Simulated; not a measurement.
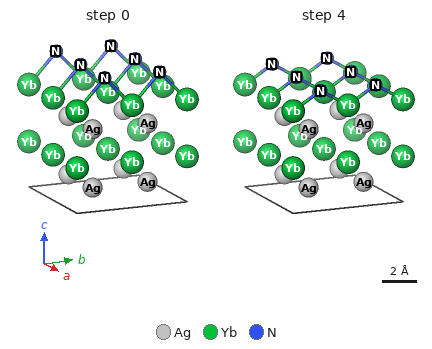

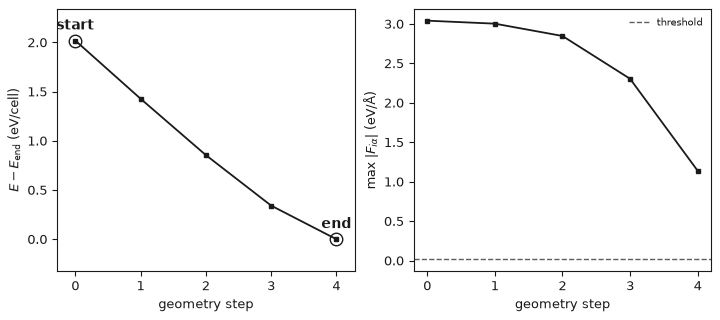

First and last geometry of a constrained relaxation of a slab of composition Yb$_{2}$Ag$_{2}$N, with the history of the run. A ball-and-stick model of the 2 × 2 repeat of the cell, outlined in the plane, without the vacuum, seen slightly off an axis.

4 atoms are held fixed.

All numbers below come from DFT PBEsol, scalar-relativistic, plane waves, PAW; settings changed.

Input
```yaml
crystal:
  lattice:
    - [3.5760826052, 0.0, 0.0]
    - [0.0, 3.5760826052, 0.0]
    - [0.0, 0.0, 24.3641239078]
  atoms:
    - { symbol: Ag, position: [0.5, 0.5, 0.3488736156] }
    - { symbol: Yb, position: [0.0, 0.0, 0.422261902] }
    - { symbol: Ag, position: [0.5, 0.5, 0.4961338063] }
    - { symbol: Yb, position: [0.0, 0.0, 0.5659273065] }
    - { symbol: "N", position: [0.0, 0.5, 0.6422690624] }
basis:
  ecutwfc: 420
kpoints:
  mp_grid: { grid: [8, 8, 1] }
hamiltonian:
  xc: pbesol
scf:
  occupations: { method: gaussian, width: 0.1 }
  mixing: { algorithm: anderson, beta: 0.005, ndim: 1 }
  max_iter: 60
output:
  forces: true
  eigenvalues: true
relax:
  adjacent_minimum: "off"
  f_tol: 0.02
  max_steps: 25
  constraints: [{ sites: [0, 1, 2, 3] }, { site: 4, fix: xy }]
efield:
  axis: 3
  dipole_correction: true
  ramp_width: 0.04
```

Launched with:
```bash
dft run input.yaml --threads 4 --pin off --max-ram 10240MiB --backend cpu --events-out ev --progress --plain --runs-dir out
```

Did the run converge, and what did it change?

Answer. The run was cut off at its time limit before the relaxation converged, so the last structure is only a point on the way. The input was poor on purpose: mixing far too weak. The atom that moves furthest is N5 (0.78 Å along the normal (−c)). Ag and Yb stay in place. The cell stays as it was. Among the contacts that change: Yb4–N5 2.580 → 2.089 Å. Among the angles between lasting bonds that change: Yb4–N5–Yb4 87.7° → 117.7°, N5–Yb4–N5 87.7° → 117.7°. Over 4 geometry steps the energy falls by 2.019 eV per cell of the calculation. The largest force component goes from 3 to 1.1 eV/Å.

```
step  E − E(0), meV/atom  largest force component, eV/Å
   0                0.00                         3.0411
   1             -118.29                         3.0032
   2             -232.80                         2.8471
   3             -335.51                         2.3044
   4             -403.84                         1.1381
```

Limits of the set-up: 4f states are treated without a Hubbard U.

Run time: the run behind this (5 atoms in its input) was stopped at its time limit after 6.7 min of wall time on 4 threads of Arm Neoverse V1, with a peak memory of 1.3 GiB. The host was shared with other jobs. The program was a development build.
